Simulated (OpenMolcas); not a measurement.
## Run report: NHO$_{3}$, excited-state calculation (part 1 of 2)

NHO$_{3}$ (nitric acid), computed with MC-PDFT (tPBE)/ANO-RCC-VDZ, DKH2 (OpenMolcas 26.06).

The geometry comes from this level: PBE0-D4/def2-TZVP.

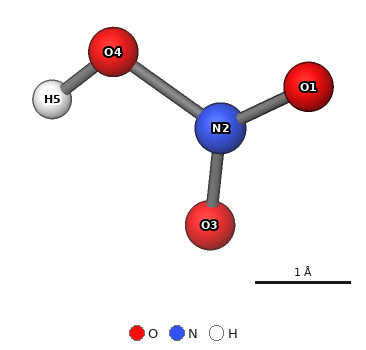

*The input geometry (ball-and-stick view, seen at a tilt; atoms are numbered from 1 in the order of the input).*

Bond lengths as drawn: H–O 0.97 Å and N–O 1.19 to 1.39 Å.

### Summary

```csv
quantity,value
outcome,converged
total energy,−280.736801 hartree
basis functions,38
hardware,"1 thread of Arm Neoverse V1, 24 GiB of memory available, shared host"
wall time,6.3 s
peak memory,0.089 GiB
```

### Input file
```
&GATEWAY
 COORD
 5
 angstrom
 O        1.317870      -0.315800       0.746500
 N        0.253090      -0.279730       0.226190
 O       -0.596440      -1.123960       0.141450
 O       -0.044080       0.932950      -0.373960
 H       -0.930440       0.786540      -0.740170
 BASIS
 ANO-RCC-VDZ
 GROUP
 NoSym
 RICD

&SEWARD
 GRIDINPUT
 Grid=UltraFine
 End of Grid

&RASSCF
 FILEORB
 $CurrDir/step2.RasOrb
 SPIN
 1
 NACTEL
 2 0 0
 INACTIVE
 15
 RAS2
 2
 CIROOT
 3 3 1
 ORBLISTING
 Nothing
 CMSI

&MCPDFT
 KSDFT
 T:PBE
 MSPDFT
```

Run as:
```bash
export MOLCAS_MEM=1860
pymolcas step13.inp > step13.log
```

### Output
```
--- Start Module: gateway ---

                                              &GATEWAY

                       available to each process: 1.9 GB of memory, 1 thread

++    Symmetry information:
      ---------------------

                    Character Table for C1

                             E
                    a        1  x, y, xy, Rz, z, xz, Ry, yz, Rx, I
--

++    Basis set information:
      ----------------------

      Basis set label: O.ANO-RCC...3S2P.

      Electronic valence basis set:
      ------------------
      Associated Effective Charge   8.000000 au
      Associated Actual Charge      8.000000 au
      Nuclear Model: Point charge

      Shell  nPrim  nBasis  Cartesian Spherical Contaminant
         s      14       3        X
         p       9       2        X

      Basis set label: N.ANO-RCC...3S2P.

      Electronic valence basis set:
      ------------------
      Associated Effective Charge   7.000000 au
      Associated Actual Charge      7.000000 au
      Nuclear Model: Point charge

      Shell  nPrim  nBasis  Cartesian Spherical Contaminant
         s      14       3        X
         p       9       2        X

      Basis set label: O.ANO-RCC...3S2P.

      Electronic valence basis set:
      ------------------
      Associated Effective Charge   8.000000 au
      Associated Actual Charge      8.000000 au
      Nuclear Model: Point charge

      Shell  nPrim  nBasis  Cartesian Spherical Contaminant
         s      14       3        X
         p       9       2        X

      Basis set label: H.ANO-RCC...2S.

      Electronic valence basis set:
      ------------------
      Associated Effective Charge   1.000000 au
      Associated Actual Charge      1.000000 au
      Nuclear Model: Point charge

      Shell  nPrim  nBasis  Cartesian Spherical Contaminant
         s       8       2        X
--

++    Molecular structure info:
      -------------------------

                    ************************************************
                    **** Cartesian Coordinates / bohr, angstrom ****
                    ************************************************

     Center  Label                x              y              z                     x              y              z
        1      O1               2.490413      -0.596776       1.410681              1.317870      -0.315800       0.746500
        2      N2               0.478271      -0.528613       0.427437              0.253090      -0.279730       0.226190
        3      O3              -1.127108      -2.123977       0.267302             -0.596440      -1.123960       0.141450
        4      O4              -0.083299       1.763020      -0.706682             -0.044080       0.932950      -0.373960
        5      H5              -1.758277       1.486345      -1.398719             -0.930440       0.786540      -0.740170

                    ***************************************
                    *    InterNuclear Distances / bohr    *
                    ***************************************

               1 O1            2 N2            3 O3            4 O4            5 H5
    1 O1       0.000000
    2 N2       2.240565        0.000000
    3 O3       4.089758        2.268936        0.000000
    4 O4       4.083608        2.617856        4.140884        0.000000
    5 H5       5.503043        3.520944        4.025968        1.833307        0.000000

                    *******************************************
                    *    InterNuclear Distances / angstrom    *
                    *******************************************

               1 O1            2 N2            3 O3            4 O4            5 H5
    1 O1       0.000000
    2 N2       1.185656        0.000000
    3 O3       2.164207        1.200669        0.000000
    4 O4       2.160952        1.385310        2.191262        0.000000
    5 H5       2.912085        1.863203        2.130451        0.970144        0.000000

                    **************************************
                    *    Valence Bond Angles / degree    *
                    **************************************
                          Atom centers                 Phi
                      1 O1       2 N2       3 O3       130.17
                      1 O1       2 N2       4 O4       114.17
                      3 O3       2 N2       4 O4       115.67
                      2 N2       4 O4       5 H5       103.14

           ***************************************************************
           *              Valence Dihedral Angles / degree               *
           ***************************************************************
                    Atom centers                       Phi1     Phi2     Theta
           1 O1       2 N2       4 O4       5 H5        114.17   103.14  -179.99
           3 O3       2 N2       4 O4       5 H5        115.67   103.14     0.00
--

            Nuclear Potential Energy            127.63596329 au

--- Stop Module: gateway /rc=_RC_ALL_IS_WELL_ ---

--- Start Module: seward ---

                                              &SEWARD

                       available to each process: 1.9 GB of memory, 1 thread

               SEWARD will generate:
                  Multipole Moment integrals up to order  2
                  Kinetic Energy integrals
                  Nuclear Attraction integrals (point charge)
                  One-Electron Hamiltonian integrals
                  Velocity integrals
                  Relativistic Douglas-Kroll-Hess integrals:
                    - Parametrization         : EXP
                    - DKH order of Hamiltonian: 2
                    - DKH order of Properties : 0
                         - multipole moment operators
                         - electric potential operators
                         - contact operators
                  Orbital angular momentum around (  0.4032  -0.3369   0.3193 )
                  Velocity quadrupole around (  0.4032  -0.3369   0.3193 )
                  Atomic mean-field integrals
                  RI decomposed two-electron repulsion integrals stored Cholesky style
                   - acCD auxiliary basis
                   - CD Threshold:   1.00E-04

                   Integrals are discarded if absolute value <: 1.00E-14
                   Integral cutoff threshold is set to       <: 1.00E-16

            Nuclear Potential Energy            127.63596329 au

      Basis set specifications :
      Symmetry species         a
      Basis functions           38

--- Stop Module: seward /rc=_RC_ALL_IS_WELL_ ---

--- Start Module: rasscf ---

                                              &RASSCF

                       available to each process: 1.9 GB of memory, 1 thread

      Header of the ONEINT file:
      --------------------------

      OrdInt status: non-squared

      Cartesian coordinates in angstrom:
      -----------------------------------------------------
      No.  Label        X            Y            Z
      -----------------------------------------------------
       1   O1         1.31787000  -0.31580000   0.74650000
       2   N2         0.25309000  -0.27973000   0.22619000
       3   O3        -0.59644000  -1.12396000   0.14145000
       4   O4        -0.04408000   0.93295000  -0.37396000
       5   H5        -0.93044000   0.78654000  -0.74017000
      -----------------------------------------------------
      Nuclear repulsion energy =  127.63596329

++    Wave function specifications:
      -----------------------------

      Number of closed shell electrons          30
      Number of electrons in active shells       2
      Max number of holes in RAS1 space          0
      Max nr of electrons in RAS3 space          0
      Number of inactive orbitals               15
      Number of active orbitals                  2
      Number of secondary orbitals              21
      Spin quantum number                      0.0
      State symmetry                             1
--

++    Orbital specifications:
      -----------------------

      Symmetry species                           1
                                                 a
      Frozen orbitals                            0
      Inactive orbitals                         15
      Active orbitals                            2
      RAS1 orbitals                              0
      RAS2 orbitals                              2
      RAS3 orbitals                              0
      Secondary orbitals                        21
      Deleted orbitals                           0
      Number of basis functions                 38
--

++    CI expansion specifications:
      ----------------------------

      Number of CSFs                             3
      Number of spin combinations                3
      Number of determinants                     4
      Number of root(s) required                 3
      Root chosen for geometry opt.              3
      CI roots used                              1     2     3
      weights                                0.333 0.333 0.333
      highest root included in the CI            3
      max. size of the explicit Hamiltonian      3
--

++    Optimization specifications:
      ----------------------------

      RASSCF algorithm: LK RI/DF
      Maximum number of macro iterations       200
      Maximum number of SX iterations          100
      Threshold for RASSCF energy            1.000E-08
      Threshold for max MO rotation          1.000E-01
      Threshold for max BLB element          1.000E-04
      Level shift parameter                  5.000E-01
      Make Quasi-Newton update
--

      The MO-coefficients are taken from the file:
      step2.RasOrb
      Title: RASSCF average (pseudo-natural) orbitals

      Total molecular charge    0.00

      ************************************************************************************************************************
      *                                            Wave function control section                                             *
      ************************************************************************************************************************

                                         RASSCF iterations: Energy and convergence statistics
                                         ----------------------------------------------------

          iter iter root      energy       change     param      element    value   shift minimum  type update hh:mm:ss
 Nr of preliminary CI iterations:   1
        1   1    3    0  -279.29371890    0.00E+00  -3.58E-06   15  30 1  2.13E-06   0.27   0.00    SX    NO    0:00:00
        2   1    3    0  -279.29371890   -7.41E-11  -3.37E-06   14  16 1  2.05E-06   0.27   0.00    SX    NO    0:00:00
        3   1    3    0  -279.29371890   -3.78E-11  -3.01E-06   14  16 1  1.84E-06   0.27   0.00    SX    NO    0:00:00
        4   1    3    0  -279.29371890   -2.58E-11  -3.08E-06   14  16 1  1.86E-06   0.27   0.00    SX    NO    0:00:00
      Convergence after  4 iterations
        5   1    3    0  -279.29371890   -1.97E-11  -3.08E-06   14  16 1  1.67E-06   0.27   0.00    SX    NO    0:00:00

    CMS INTERMEDIATE-STATE OPTIMIZATION
     START MATRIX          XMS INTERMEDIATE STATES
     OPT ALGO                               NEWTON
     Q_a-a THRESHOLD                      1.00E-08
     GRAD  THRESHOLD                      1.00E-10
     MAX CYCLES                                100
     MIN CYCLES                                  5
 =======================================================================
      Cycle       Q_a-a        Difference  # Pos.     Largest    Step
                                           Hessian    Gradient   Scaled
 -----------------------------------------------------------------------
         0      2.86937104     0.00E+000      0     0.0000E+000   1.0
         1      2.86937104     1.26E-010      0     7.5526E-006   1.0
         2      2.86937104     2.66E-015      0     1.1282E-014   1.0
         3      2.86937104     1.33E-015      0     1.9791E-016   1.0
         4      2.86937104     2.66E-015      0     4.7451E-016   1.0
         5      2.86937104    -4.00E-015      0     3.8604E-016   1.0
    CONVERGENCE REACHED
 =======================================================================

 =======================================================================

           Do_Rotate.txt is found in scratch directory.
           Following properties are for CMS intermediate states.

 =======================================================================

      ************************************************************************************************************************
                                                      Wave function printout:
                       occupation of active orbitals, and spin coupling of open shells (u,d: Spin up or down)
      ************************************************************************************************************************

      Note: transformation to natural orbitals
      has been made, which may change the order of the CSFs.

      printout of CI-coefficients larger than  0.05 for root  1
      energy=    -279.520608
      conf/sym  11     Coeff  Weight
             1  20   0.76654 0.58758
             2  ud  -0.59826 0.35791
             3  02   0.23346 0.05450

      printout of CI-coefficients larger than  0.05 for root  2
      energy=    -279.338130
      conf/sym  11     Coeff  Weight
             1  20  -0.59826 0.35791
             2  ud  -0.53308 0.28417
             3  02   0.59826 0.35791

      printout of CI-coefficients larger than  0.05 for root  3
      energy=    -279.022418
      conf/sym  11     Coeff  Weight
             1  20   0.23346 0.05450
             2  ud   0.59826 0.35791
             3  02   0.76654 0.58758

      Natural orbitals and occupation numbers for root  1
      sym 1:   2.000000   0.000000

      Natural orbitals and occupation numbers for root  2
      sym 1:   1.000000   1.000000

      Natural orbitals and occupation numbers for root  3
      sym 1:   0.000000   2.000000

      ************************************************************************************************************************
      *                                                    Final results                                                     *
      ************************************************************************************************************************

++    Final optimization conditions:
      ------------------------------

      Average CI energy                            -279.29371890
      RASSCF energy for state  3                   -279.02241806
      Super-CI energy                                -0.00000000
      RASSCF energy change                           -0.00000000
      Max change in MO coefficients               2.707E-06
      Max non-diagonal density matrix element    -3.075E-06
      Maximum BLB matrix element                  1.671E-06
      (orbital pair  14,  16 in symmetry   1)
      Norm of electronic gradient            2.918E-01
--

      Final state energy(ies):
      ------------------------

::    RASSCF root number  1 Total energy:   -279.52060821
::    RASSCF root number  2 Total energy:   -279.33813042
::    RASSCF root number  3 Total energy:   -279.02241806
      Von Neumann Entropy (Root   1) =  0.00000
```
